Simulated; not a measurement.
# Generalised stacking fault on (110) of a KCl-RbCl solid solution (80 atoms): geometry optimisation

Aim: bring generalised stacking fault on (110) of a KCl-RbCl solid solution (80 atoms) to a nearby minimum of the energy and see what moves.

Main program and level: unnamed code; Kohn-Sham DFT, PBE, PAW (set soft_2), plane waves.

## (1) Set-up

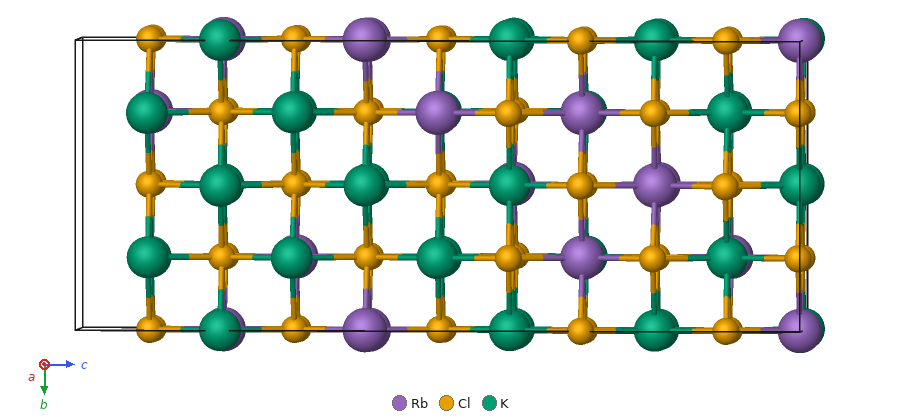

The cell as given, from the side, with the c axis across the page (rubidium purple, chlorine orange, potassium teal). Some periodic images of atoms are drawn too.

The cell holds 80 atoms: 13 Rb, 40 Cl and 27 K. Cell: a = 7.339 Å, b = 10.379 Å, c = 26.228 Å, α = 90.0°, β = 83.3°, γ = 90.0°. It derives from KCl and RbCl. CsCl-type KCl lattice (a = 3.6697 Å, the value set for the mixture), cell with z along [110], 2 x 2 x 5 periods; the third cell vector is tilted by 0.833 of [001] and lengthened by 0.1 Å, so the cell holds one fault; displaced by a Gaussian of 0.01 Å; 13 of 40 K sites given to Rb at random (lattice constant by Vegard's rule between KCl and RbCl).

Before any run, some limits are plain. Atoms were free to move along the slip, so the relaxation can undo part or all of it. The host structure and its lattice constant were typed by rule, without a check against the phase diagram.

## (2) Single point at the start

The forces at the start show how far the geometry lies from a minimum of this functional.

input.yaml

```yaml
crystal:
  lattice:
    - [7.3394, 0.0, 0.0]
    - [0.0, 10.37948, 0.0]
    - [3.05811, 0.0, 26.0487]
  atoms:
    - { symbol: Rb, position: [0.58429, 0.00092, 0.99566] }
    - { symbol: Cl, position: [0.20803, 0.00062, 0.09925] }
    - { symbol: K, position: [0.08558, 0.99894, 0.99608] }
    - { symbol: Cl, position: [0.70981, 0.9991, 0.09992] }
    [... 70 atom lines left out ...]
    - { symbol: K, position: [0.12765, 0.24925, 0.89615] }
    - { symbol: Cl, position: [0.33415, 0.2492, 0.99604] }
    - { symbol: K, position: [0.62775, 0.74971, 0.89558] }
    - { symbol: Cl, position: [0.83411, 0.74949, 0.99572] }
    - { symbol: Rb, position: [0.12814, 0.75033, 0.89632] }
    - { symbol: Cl, position: [0.33741, 0.75161, 0.99571] }
kpoints:
  mp_grid: { grid: [2, 1, 1] }
hamiltonian:
  xc: pbe
scf:
  occupations: { method: gaussian, width: 0.025 }
output:
  forces: true
  stress: true
  populations: intrinsic
  dos:
    method: { smearing: { sigma: 0.1 } }
    de: 0.1
    projected: { site_lists: { Cl: [Cl], K: [K], Rb: [Rb] } }
  eigenvalues: true
```

On the command line:

```
dft run input.yaml --threads 8 --pin off --max-ram 15872MiB --backend cpu --events-out ev --progress --plain --runs-dir out
```

Elapsed: 35 s, on 8 threads of Arm Neoverse V2, shared host; peak memory 6.7 GiB; 4.4 min of CPU time.

Read from the output:

| Quantity | Value |
| --- | --- |
| free energy | -127321.4679 eV |
| free energy per atom | -1591.5183 eV/atom |
| SCF cycles | 6 |
| pressure | 4.985 GPa |
| r.m.s. force component | 0.1108 eV/Å |
| longest force | 0.543 eV/Å |
| Fermi energy | 6.457 eV |
| gap (highest filled to lowest empty level) | 5.579 eV |

The r.m.s. force component of 0.11 eV/Å and the pressure of 5.0 GPa set the starting point.

Neighbours are counted within 3.48 Å (Cl-K), 3.48 Å (Cl-Rb).

Length of the force by element and coordination:

```csv
element,coordination,atoms,mean length of the force (eV/Å),spread,least,most
Cl,all,40,0.241,0.085,0.123,0.543
Cl,7,8,0.270,0.131,0.163,0.543
Cl,8,32,0.233,0.0668,0.123,0.361
K,all,27,0.0672,0.0475,0.0072,0.191
K,7,6,0.144,0.0327,0.0941,0.191
K,8,21,0.0452,0.0204,0.0072,0.088
Rb,all,13,0.0807,0.0763,0.0237,0.312
Rb,7,2,0.244,0.0684,0.175,0.312
Rb,8,11,0.051,0.0176,0.0237,0.0767
```

## (3) Relaxation

The atoms are relaxed in the fixed cell, aiming at the force tolerance of the input.

input.yaml, the sections that differ from step 2:

```yaml
output:
  forces: true
relax:
  f_tol: 0.03
  max_steps: 98
# crystal, kpoints, hamiltonian, scf: as in step 2
```

It took 90 s on 8 threads; peak memory 6.9 GiB.

Relaxation path:

```csv
step,energy less that of the first step (eV),largest force component (eV/Å)
1,0.0000,0.3886
2,-0.4133,0.1613
3,-0.5944,0.0164
4,-0.5944,0.0164
5,-0.6031,0.0327
6,-0.6066,0.0177
7,-0.6066,0.0177
```

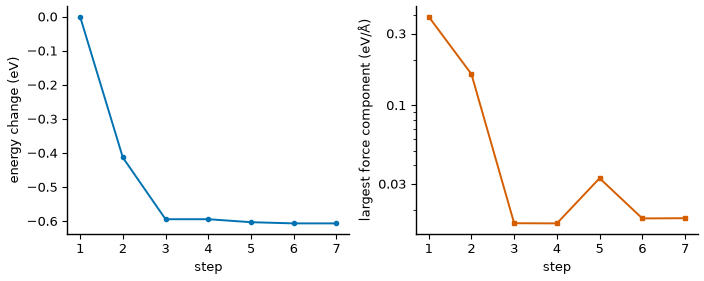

Energy and largest force along the relaxation.

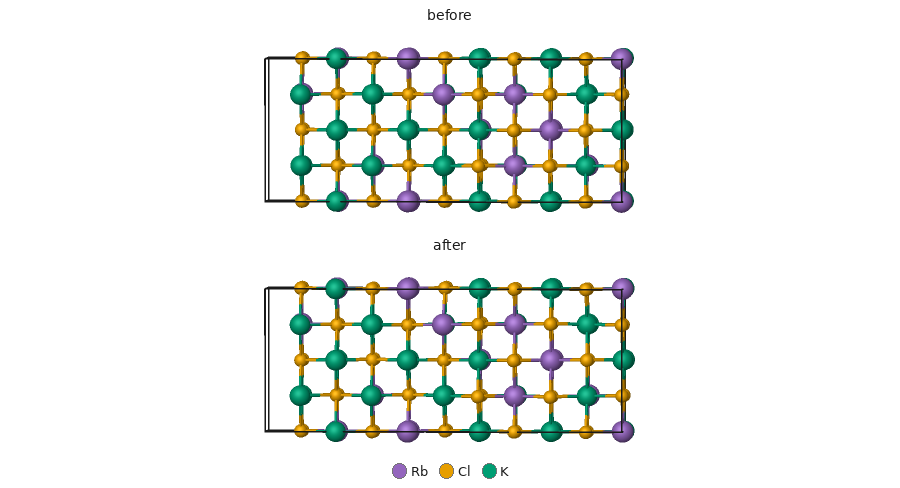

Before and after, at one scale.

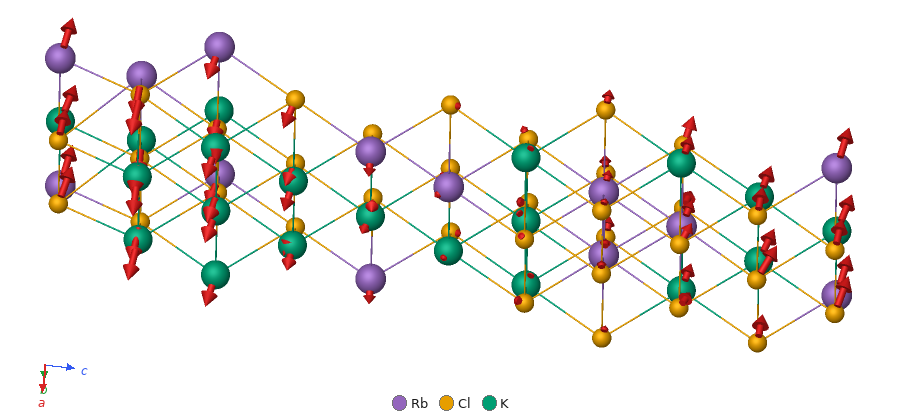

Displacements in the relaxation, exaggerated; the longest in the cell stands for 0.33 Å. Drawn is a slice 4 Å thick, seen at a slant to the bc plane.

The atoms that moved most (Å):

```csv
atom,dx,dy,dz,length
Cl4,0.327,-0.020,-0.053,0.332
Cl76,-0.317,0.033,0.027,0.320
Cl80,-0.284,-0.052,0.098,0.305
K17,0.286,0.000,-0.053,0.291
K3,-0.288,0.008,0.036,0.291
Cl78,-0.275,-0.027,0.085,0.289
Rb1,-0.276,-0.006,0.067,0.284
Cl70,-0.244,-0.047,0.132,0.282
```

The relaxation changed the energy by -7.58 meV/atom, and atoms moved by 0.18 Å r.m.s., 0.33 Å at most.

## (4) Structure statistics after relaxation

Bonds before and after, by the cutoffs listed below:

```csv
pair,bonds before,bonds after,mean before (Å),mean after (Å),spread before (Å),spread after (Å)
Cl-K,213,216,3.178,3.167,0.065,0.036
Cl-Rb,104,104,3.183,3.215,0.072,0.026
```

Density 3.00 g/cm³, 24.80 Å³ an atom.

Pair distribution functions g(r), in bins of 0.2 Å:

```csv
r (Å),total,Cl-Cl,Cl-K,Cl-Rb,K-K,K-Rb,Rb-Rb
3.00,0.10,0.00,0.31,0.00,0.00,0.00,0.00
3.20,7.69,0.00,15.45,15.27,0.00,0.00,0.00
3.40,0.00,0.00,0.00,0.00,0.00,0.00,0.00
3.60,3.51,5.96,0.00,0.00,8.50,7.65,7.60
3.80,0.88,2.82,0.00,0.00,0.16,1.29,0.68
4.00,0.00,0.00,0.00,0.00,0.00,0.00,0.00
4.20,0.00,0.00,0.00,0.00,0.00,0.00,0.00
4.40,0.00,0.00,0.00,0.00,0.00,0.00,0.00
4.60,0.00,0.00,0.00,0.00,0.00,0.00,0.00
4.80,0.00,0.00,0.00,0.00,0.00,0.00,0.00
5.00,0.20,0.81,0.00,0.00,0.00,0.00,0.00
5.20,4.06,7.45,0.00,0.00,8.69,9.00,8.26
5.40,0.13,0.52,0.00,0.00,0.00,0.00,0.00
5.60,0.00,0.00,0.00,0.00,0.00,0.00,0.00
5.80,0.00,0.00,0.00,0.00,0.00,0.00,0.00
6.00,3.52,0.00,6.94,7.24,0.00,0.00,0.00
6.20,3.25,1.03,5.82,5.51,0.66,0.46,0.00
6.40,1.54,2.75,0.00,0.00,2.66,4.64,1.36
6.60,0.03,0.12,0.00,0.00,0.00,0.00,0.00
6.80,0.00,0.00,0.00,0.00,0.00,0.00,0.00
7.00,0.00,0.00,0.00,0.00,0.00,0.00,0.00
7.20,0.06,0.20,0.00,0.00,0.04,0.00,0.00
7.40,1.04,1.99,0.00,0.00,2.49,1.50,3.65
7.60,0.00,0.00,0.00,0.00,0.00,0.00,0.00
7.80,0.23,0.00,0.44,0.49,0.00,0.00,0.00
```

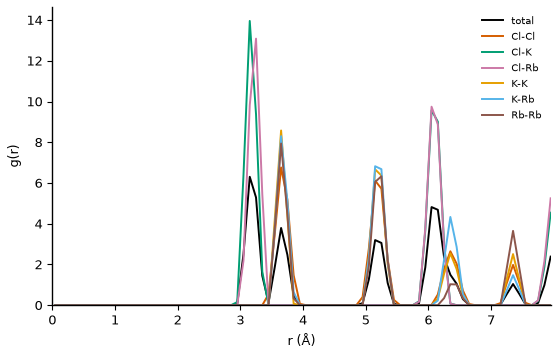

Pair distribution functions, lightly smoothed.

Bonds by pair of elements; cutoffs follow the first minimum of g(r), held within bounds set by covalent radii, and pairs that aren't listed don't count as bonded:

```csv
pair A-B,cutoff (Å),bonds,mean length (Å),spread (Å),shortest (Å),B about A,A about B
Cl-K,3.62,216,3.17,0.036,3.09,5.4,8
Cl-Rb,3.68,104,3.21,0.026,3.15,2.6,8
```

How many atoms have how many bonded neighbours:

```csv
element,mean,8
Cl,8,40
K,8,27
Rb,8,13
```

Bond angles (no mean is given where the spread exceeds 20°):

```csv
angle,count,mean (°),spread (°)
Cl-K-Cl,756,-,-
K-Cl-Rb,524,-,-
K-Cl-K,494,-,-
Cl-Rb-Cl,364,-,-
Rb-Cl-Rb,102,-,-
```

For some of the pairs, g(r) has its first main peak near 3.67 Å (Cl-Cl), 3.16 Å (Cl-K), 3.22 Å (Cl-Rb), 3.67 Å (K-K), 3.68 Å (K-Rb) and 3.68 Å (Rb-Rb). With the cutoffs above, all Cl atoms have 8, all K atoms have 8 and all Rb atoms have 8 bonded neighbours.

## (5) Single point at the relaxed geometry

One more single point at the end of the walk gives the fuller output and checks the residual forces.

input.yaml

```yaml
crystal:
  lattice:
    - [7.3394, 0.0, 0.0]
    - [0.0, 10.37948, 0.0]
    - [3.05811, 0.0, 26.0487]
  atoms:
    - { symbol: Rb, position: [0.54566, 0.0003, 0.99822] }
    - { symbol: Cl, position: [0.23802, 0.99744, 0.09724] }
    - { symbol: K, position: [0.04571, 0.99971, 0.99745] }
    - { symbol: Cl, position: [0.75523, 0.99719, 0.09787] }
    [... 70 atom lines left out ...]
    - { symbol: K, position: [0.09647, 0.24942, 0.89856] }
    - { symbol: Cl, position: [0.29056, 0.25239, 0.99708] }
    - { symbol: K, position: [0.5966, 0.75051, 0.89881] }
    - { symbol: Cl, position: [0.7953, 0.74688, 0.99897] }
    - { symbol: Rb, position: [0.09682, 0.74982, 0.89896] }
    - { symbol: Cl, position: [0.29711, 0.74664, 0.99949] }
kpoints:
  mp_grid: { grid: [2, 1, 1] }
hamiltonian:
  xc: pbe
scf:
  occupations: { method: gaussian, width: 0.025 }
output:
  forces: true
  stress: true
  populations: true
  dos:
    method: { smearing: { sigma: 0.1 } }
    de: 0.1
    projected: { site_lists: { Cl: [Cl], K: [K], Rb: [Rb] } }
  eigenvalues: true
  write_density: true
  write_potential: true
  volumetric_format: npy
```

Run time: 38 s. Hardware: 8 threads; peak memory 6.8 GiB; 4.8 min of CPU time.

The run gave:

```
free energy                                      : -127322.0745 eV
free energy per atom                             : -1591.5259 eV/atom
SCF cycles                                       : 6
pressure                                         : 4.769 GPa
r.m.s. force component                           : 0.00474 eV/Å
longest force                                    : 0.01782 eV/Å
Fermi energy                                     : 6.48 eV
gap (highest filled to lowest empty level) : 5.59 eV
spilling of the projection                       : 0.004334
```

Löwdin charges by element (they lack the spilled electrons, 0.035 e an atom on average):

```csv
element,coordination,atoms,mean charge (e),spread,least,most
Cl,all,40,-0.699,5.0e-4,-0.700,-0.698
K,all,27,0.754,0.0054,0.743,0.763
Rb,all,13,0.798,0.0048,0.788,0.804
```

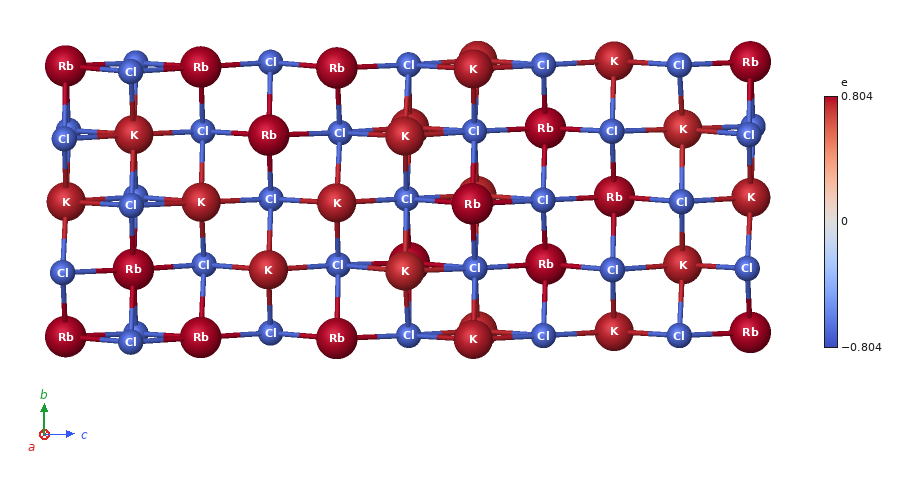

Atoms coloured by Löwdin charge. Drawn is a slice 4 Å thick, seen along the normal of the bc plane.

States in the cell by windows of 1 eV, zero at the Fermi level; the larger projections on atomic orbitals stand beside the total:

```csv
from (eV),to (eV),total,Cl p,K s
-10,-6,0.0,0.0,0.0
-6,-5,0.4,0.3,0.0
-5,-4,87.0,80.8,2.6
-4,-3,136.9,132.4,0.7
-3,-2,15.8,15.7,0.0
-2,2,0.0,0.0,0.0
2,3,1.0,0.0,0.5
3,4,18.2,0.2,4.3
4,5,64.2,1.6,11.7
```

Between -26 and -10 eV lie 320 more states.

The stored curve holds about 560 of the 640 electrons; the rest, give or take the few that broadening carries across the Fermi level, lie in deeper levels below its range.

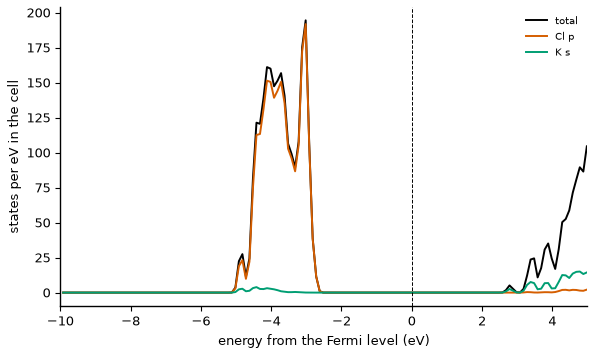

Total and projected density of states, with the broadening of the input.

The levels nearest the highest filled one (over half full), pooled over k-points and spins:

```csv
level less the highest filled one (eV),occupation
-0.141,2
-0.0565,2
-0.0489,2
-0.0114,2
-0.0093,2
0,2
5.59,0
6.10,0
6.11,0
6.22,0
6.23,0
6.25,0
```

Mean Löwdin charges: Cl -0.70, K +0.75, Rb +0.80 e (they miss 0.43 % of the electrons, so they add up to more than the cell's charge).

## (6) Summary of results

* energy change in the relaxation: -7.583 meV/atom
* r.m.s. displacement: 0.185 Å
* largest displacement: 0.332 Å
* free energy per atom: -1591.5259 eV/atom
* density: 3 g/cm³
* pressure: 4.769 GPa
* r.m.s. force component: 0.00474 eV/Å
* gap (highest filled to lowest empty level): 5.59 eV
* wall time of the 3 DFT runs: 2.7 min

Relaxation lowers the energy by 7.58 meV/atom and moves atoms by 0.18 Å r.m.s.; the r.m.s. force component goes from 0.11 to 0.0047 eV/Å, the pressure goes from 5.0 to 4.8 GPa, and the gap from 5.58 to 5.59 eV. By the final cutoffs 0 of 317 bonded pairs parted and 3 joined. Afterwards all atoms of each element have one and the same coordination, so bonds have reconnected across the defect, which no longer shows in the counts. Layers on the two sides of the fault moved in opposite directions along the plane, so much of the imposed slip has spread into a shear of the crystal. First to last step the energy falls by 0.607 eV; the largest move, 0.33 Å, is that of Cl4. The Cl-Rb bonds change most in mean length: from 3.183 Å (spread 0.072) to 3.215 Å (spread 0.026). With the cutoffs above, all Cl atoms have 8, all K atoms have 8 and all Rb atoms have 8 bonded neighbours. The highest filled and lowest empty levels differ by 5.59 eV on the run's k-points; the mesh holds the band edges only if they fold onto it, so the gap at this level can be narrower or closed, while semilocal functionals tend to narrow gaps against experiment.

What to keep in mind: Atoms were free to move along the slip, so the relaxation can undo part or all of it. The pressure of 4.8 GPa says that the cell would expand at this level of theory.

[Logs are printed without paths, hosts, clocks, repeated set-up lines and the standing remarks that a program may print on its own settings, such as how far it seeks lower states.]

[Hosts, paths, dates, database ids (printed as entryN), source tags and the programs' standing remarks are cut or masked in the printed files.]
